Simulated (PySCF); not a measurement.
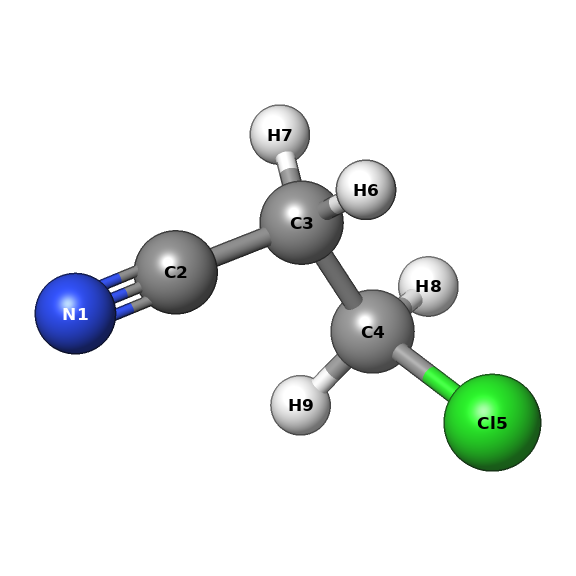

Geometry: an image of a reaction path computed with GFN2-xTB, not a minimum. Electric field gradients from the ground-state density, B3LYP/pcJ-1 (PySCF 2.14.0), non-relativistic apart from any core potentials.

Give the largest field-gradient component, the quadrupole coupling constant and the asymmetry for 14N at N1 (Q = 20.44 mb), 35Cl at Cl5 (Q = −81.7 mb).

```tsv
atom	V_zz (a.u.)	e²qQ/h (MHz)	η
N1	−0.984	−4.73	0.05
Cl5	4.055	−77.8	0.02
```

Run time: the B3LYP/pcJ-1 indirect spin-spin coupling run behind this (9 atoms in its input) took 52 s of wall time on one thread (processor not recorded).
